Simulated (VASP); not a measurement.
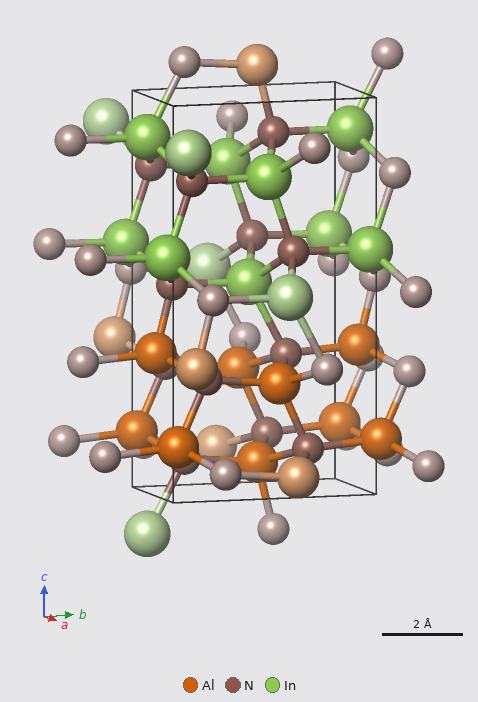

Figure 1. The structure (ball-and-stick view of the cell of the calculation, seen slightly off an axis; neighbours outside the cell are drawn fainter). An atom can appear more than once, as a periodic image.

**Potential calculation of AlInN2 (part 1 of 2)**

The run: potential calculation of AlInN2 (interface cell, 16 atoms in the cell). Method and program: Kohn-Sham DFT of a periodic cell, LDA, VASP PAW LDA potentials, recommended, no spin polarisation (VASP 6.6.1).

OSZICAR:
```
N       E                     dE             d eps       ncg     rms          rms(c)
DAV:   1     0.772253072272E+03    0.77225E+03   -0.28304E+04   512   0.104E+03
DAV:   2    -0.513943529669E+01   -0.77739E+03   -0.74107E+03   568   0.347E+02
DAV:   3    -0.117206125108E+03   -0.11207E+03   -0.11004E+03   600   0.144E+02
DAV:   4    -0.122278604556E+03   -0.50725E+01   -0.50296E+01   616   0.317E+01
DAV:   5    -0.122504165095E+03   -0.22556E+00   -0.22540E+00   672   0.574E+00    0.320E+01
RMM:   6    -0.109917469464E+03    0.12587E+02   -0.30959E+01   607   0.172E+01    0.178E+01
RMM:   7    -0.109588873836E+03    0.32860E+00   -0.13989E+01   731   0.105E+01    0.673E+00
RMM:   8    -0.109178133431E+03    0.41074E+00   -0.29342E+00   580   0.553E+00    0.163E+00
RMM:   9    -0.109096804768E+03    0.81329E-01   -0.27173E-01   650   0.279E+00    0.108E+00
RMM:  10    -0.109114136827E+03   -0.17332E-01   -0.22026E-01   635   0.143E+00    0.894E-01
RMM:  11    -0.109104034008E+03    0.10103E-01   -0.12793E-01   632   0.137E+00    0.392E-01
RMM:  12    -0.109099929206E+03    0.41048E-02   -0.12983E-02   651   0.694E-01    0.335E-01
RMM:  13    -0.109099983543E+03   -0.54337E-04   -0.48386E-03   756   0.235E-01    0.420E-01
RMM:  14    -0.109099571675E+03    0.41187E-03   -0.91907E-04   788   0.103E-01    0.712E-01
RMM:  15    -0.109098814087E+03    0.75759E-03   -0.45481E-03   749   0.176E-01    0.327E-01
RMM:  16    -0.109098823490E+03   -0.94027E-05   -0.20008E-04   671   0.523E-02    0.256E-01
RMM:  17    -0.109098827620E+03   -0.41298E-05   -0.53012E-05   762   0.250E-02    0.280E-01
RMM:  18    -0.109098830926E+03   -0.33055E-05   -0.13539E-05   573   0.122E-02    0.290E-01
RMM:  19    -0.109098826673E+03    0.42528E-05   -0.86242E-05   803   0.307E-02    0.183E-01
RMM:  20    -0.109098824286E+03    0.23862E-05   -0.73081E-06   531   0.919E-03    0.813E-02
RMM:  21    -0.109098819632E+03    0.46545E-05   -0.11137E-05   595   0.111E-02    0.645E-02
RMM:  22    -0.109098819132E+03    0.49992E-06   -0.29138E-06   449   0.684E-03
   1 F= -.10909882E+03 E0= -.10909882E+03  d E =-.264901E-14
```

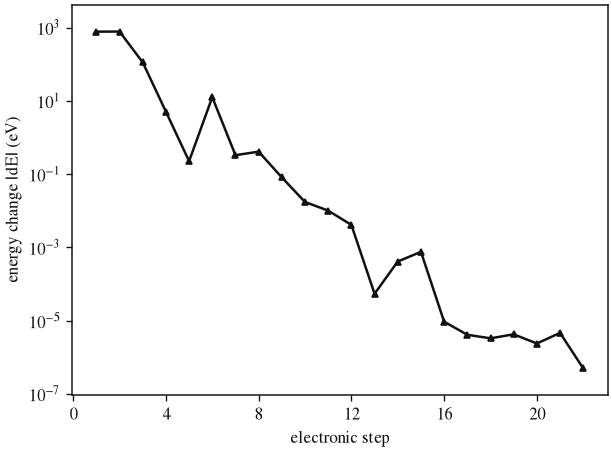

Figure 2. Convergence of the self-consistent field: energy change |dE| against the electronic step. It takes 22 electronic steps. The density is held fixed in the first few steps, and dE rises again when its update begins.

Parts of OUTCAR:
```
SYSTEM = AlInN2
   EDIFF = 1E-6
   ENCUT = 220
   GGA = CA
   ISIF = 2
   ISMEAR = 0
   LASPH = .TRUE.
   LREAL = .FALSE.
   NELM = 80
   PREC = Accurate

 ion  position               nearest neighbor table
   1  0.000  0.023  0.140-   8 1.85   7 1.89   7 1.89   5 1.94   2 2.76   2 2.76  14 2.93  14 2.93
                             4 3.10   4 3.10   3 3.21   3 3.21   3 3.28   3 3.28
   2  0.500  0.015  0.357-  11 1.78   8 1.92   8 1.92   6 1.94   1 2.76   1 2.76  15 3.01  13 3.13
                            13 3.13   4 3.21   4 3.21   4 3.28   4 3.28  15 3.39
   3  0.500  0.515  0.073-  10 1.78   5 1.92   5 1.92   7 1.94   4 2.76   4 2.76  14 3.01  16 3.13
                            16 3.13   1 3.21   1 3.21   1 3.28   1 3.28  14 3.39
   4  0.000  0.523  0.290-   5 1.85   6 1.89   6 1.89   8 1.94   3 2.76   3 2.76  15 2.93  15 2.93
                             1 3.10   1 3.10   2 3.21   2 3.21   2 3.28   2 3.28
   5  0.000  0.664  0.123-   4 1.85   3 1.92   3 1.92   1 1.94
   6  0.500  0.657  0.342-   4 1.89   4 1.89   2 1.94  15 2.12
   7  0.500  0.157  0.088-   1 1.89   1 1.89   3 1.94  14 2.12
   8  0.000  0.164  0.307-   1 1.85   2 1.92   2 1.92   4 1.94
   9  0.000  0.592  0.621-  15 2.02  15 2.02  13 2.04  16 2.04
  10  0.500  0.595  0.902-   3 1.78  16 2.02  16 2.02  14 2.04
  11  0.500  0.095  0.528-   2 1.78  13 2.02  13 2.02  15 2.04
  12  0.000  0.092  0.809-  14 2.02  14 2.02  16 2.04  13 2.04
  13  0.000  0.969  0.618-  11 2.02  11 2.02   9 2.04  12 2.04   2 3.13   2 3.13  15 3.29  15 3.29
                            15 3.32  15 3.32  14 3.32  14 3.32  16 3.33  16 3.33
  14  0.500  0.973  0.903-  12 2.02  12 2.02  10 2.04   7 2.12   1 2.93   1 2.93   3 3.01  16 3.29
                            16 3.29  16 3.32  16 3.32  13 3.32  13 3.32   3 3.39
  15  0.500  0.473  0.527-   9 2.02   9 2.02  11 2.04   6 2.12   4 2.93   4 2.93   2 3.01  13 3.29
                            13 3.29  13 3.32  13 3.32  16 3.32  16 3.32   2 3.39
  16  0.000  0.469  0.811-  10 2.02  10 2.02  12 2.04   9 2.04   3 3.13   3 3.13  14 3.29  14 3.29
                            14 3.32  14 3.32  15 3.32  15 3.32  13 3.33  13 3.33

  LATTYP: Found a simple orthorhombic cell.
 ALAT       =     3.3322999875
 B/A-ratio  =     1.6200000000
 C/A-ratio  =     3.0347849353

  Lattice vectors:

 A1 = (   3.3322999875,   0.0000000000,   0.0000000000)
 A2 = (   0.0000000000,   5.3983259798,   0.0000000000)
 A3 = (   0.0000000000,   0.0000000000,  10.1128138020)

Analysis of symmetry for initial positions (statically):
=====================================================================
 Subroutine PRICEL returns:
 Original cell was already a primitive cell.

 Routine SETGRP: Setting up the symmetry group for a
 simple orthorhombic supercell.

 Subroutine GETGRP returns: Found  4 space group operations
 (whereof  2 operations were pure point group operations)
 out of a pool of  8 trial point group operations.

The static configuration has the point symmetry C_1h.
 The point group associated with its full space group is C_2v.

Analysis of symmetry for dynamics (positions and initial velocities):
=====================================================================
 Subroutine PRICEL returns:
 Original cell was already a primitive cell.

 Routine SETGRP: Setting up the symmetry group for a
 simple orthorhombic supercell.

 Subroutine GETGRP returns: Found  4 space group operations
 (whereof  2 operations were pure point group operations)
 out of a pool of  8 trial point group operations.

The dynamic configuration has the point symmetry C_1h.
 The point group associated with its full space group is C_2v.

 Subroutine INISYM returns: Found  4 space group operations
 (whereof  2 operations are pure point group operations),
 and found     1 'primitive' translations

----------------------------------------------------------------------------------------

                                     Primitive cell

  volume of cell :     181.9178

  direct lattice vectors                    reciprocal lattice vectors
     3.332299987  0.000000000  0.000000000     0.300093030  0.000000000  0.000000000
     0.000000000  5.398325980  0.000000000     0.000000000  0.185242611  0.000000000
     0.000000000  0.000000000 10.112813802     0.000000000  0.000000000  0.098884447

  length of vectors
     3.332299987  5.398325980 10.112813802     0.300093030  0.185242611  0.098884447

  position of ions in fractional coordinates (direct lattice)
     0.000000000  0.022739218  0.139670671
     0.500000000  0.014559034  0.356926350
     0.500000000  0.514559034  0.072700214
     0.000000000  0.522739218  0.289955893
     0.000000000  0.664178477  0.122861894
     0.500000000  0.656750950  0.341942627
     0.500000000  0.156750950  0.087683936
     0.000000000  0.164178477  0.306764669
     0.000000000  0.592362414  0.621049342
     0.500000000  0.595056770  0.901648618
     0.500000000  0.095056770  0.527977946
     0.000000000  0.092362414  0.808577222
     0.000000000  0.969392591  0.618220311
     0.500000000  0.972960546  0.902503493
     0.500000000  0.472960546  0.527123070
     0.000000000  0.469392591  0.811406253

  ion indices of the primitive-cell ions
   primitive index   ion index
                 1           1
                 2           2
                 3           3
                 4           4
                 5           5
                 6           6
                 7           7
                 8           8
                 9           9
                10          10
                11          11
                12          12
                13          13
                14          14
                15          15
                16          16

----------------------------------------------------------------------------------------

 KPOINTS: k-points

Automatic generation of k-mesh.
 Grid dimensions read from file:
 generate k-points for:    3    2    1

 Generating k-lattice:

  Cartesian coordinates                     Fractional coordinates (reciprocal lattice)
     0.100031010  0.000000000  0.000000000     0.333333333  0.000000000  0.000000000
     0.000000000  0.092621306  0.000000000     0.000000000  0.500000000  0.000000000
     0.000000000  0.000000000  0.098884447     0.000000000  0.000000000  1.000000000

  Length of vectors
     0.100031010  0.092621306  0.098884447

  Shift w.r.t. Gamma in fractional coordinates (k-lattice)
     0.000000000  0.000000000  0.000000000

 Subroutine IBZKPT returns following result:
 ===========================================

 Found      4 irreducible k-points:

 Following reciprocal coordinates:
            Coordinates               Weight
  0.000000  0.000000  0.000000      1.000000
  0.333333  0.000000  0.000000      2.000000
  0.000000  0.500000  0.000000      1.000000
  0.333333  0.500000  0.000000      2.000000
   k-points           NKPTS =      4   k-points in BZ     NKDIM =      4   number of bands    NBANDS=     64
   number of dos      NEDOS =    301   number of ions     NIONS =     16
   total plane-waves  NPLWV =  22400
   dimension x,y,z NGX =    16 NGY =   28 NGZ =   50
   dimension x,y,z NGXF=    32 NGYF=   56 NGZF=  100
   ions per type =               4   8   4
   NGX,Y,Z   is equivalent  to a cutoff of   7.98,  8.62,  8.22 a.u.
   NGXF,Y,Z  is equivalent  to a cutoff of  15.96, 17.25, 16.44 a.u.
 SYSTEM =  AlInN2
   PREC   = accura    normal or accurate (medium, high low for compatibility)
   ISTART =      0    job   : 0-new  1-cont  2-samecut
   ICHARG =      2    charge: 1-file 2-atom 10-const
   ISPIN  =      1    spin polarized calculation?
   LNONCOLLINEAR =      F non collinear calculations
   LSORBIT =      F    spin-orbit coupling
   LASPH  =      T    aspherical Exc in radial PAW
   ENCUT  =  220.0 eV  16.17 Ry    4.02 a.u.   4.03  6.53 12.23*2*pi/ulx,y,z
   NELM   =     80;   NELMIN=  2; NELMDL= -5     # of ELM steps
   EDIFF  = 0.1E-05   stopping-criterion for ELM
   LREAL  =      F    real-space projection
   EDIFFG = 0.1E-04   stopping-criterion for IOM
   NSW    =      0    number of steps for IOM
   IBRION =     -1    ionic relax: 0-MD 1-quasi-New 2-CG
   NFREE  =      0    steps in history (QN), initial steepest desc. (CG)
   ISIF   =      2    stress and relaxation
   ISYM   =      2    0-nonsym 1-usesym 2-fastsym
   POTIM  = 0.5000    time-step for ionic-motion
   TEBEG  =    0.0;   TEEND  =   0.0 temperature during run
   PSTRESS=    0.0 pullay stress
   NELECT =     104.0000    total number of electrons
   NUPDOWN=      -1.0000    fix difference up-down
   EMIN   =  10.00;   EMAX   =-10.00  energy-range for DOS
   EFERMI =   0.00;   METHOD = LEGACY
   ISMEAR =     0;   SIGMA  =   0.05  broadening in eV -4-tet -1-fermi 0-gaus
   EFERMI_NEDOS =   21; number of points for ismear=-14 and -15
   IALGO  =     68    algorithm
   IMIX   =      4    mixing-type and parameters
     AMIX     =   0.40;   BMIX     =  1.00
     AMIX_MAG =   1.60;   BMIX_MAG =  1.00
  volume/ion in A,a.u.               =      11.37        76.73
  Fermi-wavevector in a.u.,A,eV,Ry     =   1.358712  2.567594 25.117707  1.846099
  Thomas-Fermi vector in A             =   2.485522
   LORBIT       =      0    0 simple, 1 ext, 2 COOP (PROOUT), +10 PAW based schemes
   GGA     = CA    functional components
   LHFCALC =     F    Hartree Fock is set to
   AEXX    =    0.0000 exact exchange contribution
   IVDW    =     0    specifies the selected vdW correction
   LEPSILON=     F    determine dielectric tensor
   LRPA    =     F    only Hartree local field effects (RPA)
 non-spin polarized calculation
 RMM-DIIS sequential band-by-band and
 Gauss-broadening in eV      SIGMA  =   0.05
  energy-cutoff  :      220.00
  volume of cell :      181.92
 maximum number of plane-waves:      1360
   NGX =  9   NGY = 13   NGZ = 25

 number of electron     104.0000077 magnetization

 Free energy of the ion-electron system (eV)
  ---------------------------------------------------
  ext. energy  EPLUGINS =         0.00000000
  ---------------------------------------------------
  free energy    TOTEN  =      -109.09881913 eV

  energy without entropy =     -109.09881913  energy(sigma->0) =     -109.09881913

 E-fermi :   8.6993     XC(G=0): -11.8687     alpha+bet :-16.5527

 val. band max:        8.4338072281   @ k =   0.0000   0.0000   0.0000
 cond. band min:       9.2354689938   @ k =   0.0000   0.0000   0.0000
 fundamental gap:      0.8016617657
 Fermi energy:         8.6993497469

 k-point     1 :       0.0000    0.0000    0.0000
  band No.  band energies     occupation
      1      -8.3438      2.00000
      2      -7.8536      2.00000
      3      -7.8521      2.00000
      4      -7.7670      2.00000
      5      -7.4812      2.00000
      6      -7.0458      2.00000
      7      -6.2056      2.00000
      8      -6.0152      2.00000
      9      -5.3953      2.00000
     10      -5.3647      2.00000
     11      -5.3599      2.00000
     12      -5.3444      2.00000
     13      -5.1855      2.00000
     14      -5.1440      2.00000
     15      -5.1272      2.00000
     16      -5.0014      2.00000
     17      -4.9366      2.00000
     18      -4.8984      2.00000
     19      -4.8559      2.00000
     20      -4.8403      2.00000
     21      -4.7924      2.00000
     22      -4.6707      2.00000
     23      -4.5595      2.00000
     24      -4.5268      2.00000
     25      -4.3184      2.00000
     26      -3.8001      2.00000
     27      -2.7667      2.00000
     28      -2.7498      2.00000
     29       0.6635      2.00000
     30       1.5196      2.00000
     31       1.8638      2.00000
     32       2.4588      2.00000
     33       3.5907      2.00000
     34       4.0818      2.00000
     35       4.3340      2.00000
     36       4.5824      2.00000
     37       4.6886      2.00000
     38       5.2725      2.00000
     39       5.4246      2.00000
     40       5.5238      2.00000
     41       5.7474      2.00000
     42       5.9879      2.00000
     43       6.2195      2.00000
     44       6.4110      2.00000
     45       6.6136      2.00000
     46       7.1243      2.00000
     47       7.1714      2.00000
     48       7.6863      2.00000
     49       7.7304      2.00000
     50       8.2056      2.00000
     51       8.3992      2.00000
     52       8.4338      2.00000
     53       9.2355      0.00000
     54      11.4504      0.00000
     55      11.7629      0.00000
     56      12.2576      0.00000
     57      12.5714      0.00000
     58      12.8087      0.00000
     59      13.2963      0.00000
     60      14.2494      0.00000
     61      14.4451      0.00000
     62      14.5508      0.00000
     63      15.1569      0.00000
     64      15.6504      0.00000
```

The VASP run behind this (16 atoms in its input) took 5.9 s of wall time on 8 MPI ranks of AMD EPYC 7R13 (Zen 3). Launch command: `mpirun -np 8 vasp_std > vasp.out`. The host was shared with other jobs.
